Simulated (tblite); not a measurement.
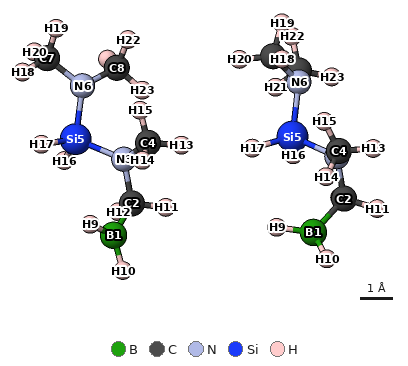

Two geometries of C₄H₁₅BN₂Si, drawn at one scale. One is the start of a relaxation, the other its converged end. A ball-and-stick model, seen from a free direction.

The calculation used GFN2-xTB geometry optimisation, gas phase (tblite). 

Which geometry has the lower energy?

Answer. The left one is the relaxed one. Over 257 geometry steps the energy falls by 1.010 eV. H18 moves most after the best rigid fit: 2.09 Å. Largest moves by element: H 2.09 Å, C 1.13 Å, N 0.47 Å, B 0.46 Å, Si 0.43 Å. Some distances before and after: Si5–N6 1.771 → 1.721 Å, B1–H10 1.212 → 1.169 Å, C4–H13 1.138 → 1.096 Å, N3–Si5 1.755 → 1.715 Å. Among the angles between lasting bonds that change: C2–N3–Si5 108.6° → 119.4°, N6–Si5–H16 105.8° → 116.4°, N6–Si5–H17 113.6° → 103.9°. Among other motions, groups turn about Si5–N6 by about 65°, B1–C2 by about 50°, N6–C8 by about 45°.

Cost: the GFN2-xTB geometry optimisation behind this (23 atoms in its input) took 1.9 s on one thread of Arm Neoverse V2, with a peak memory of 0.18 GiB. The host was shared, so the time is rough.
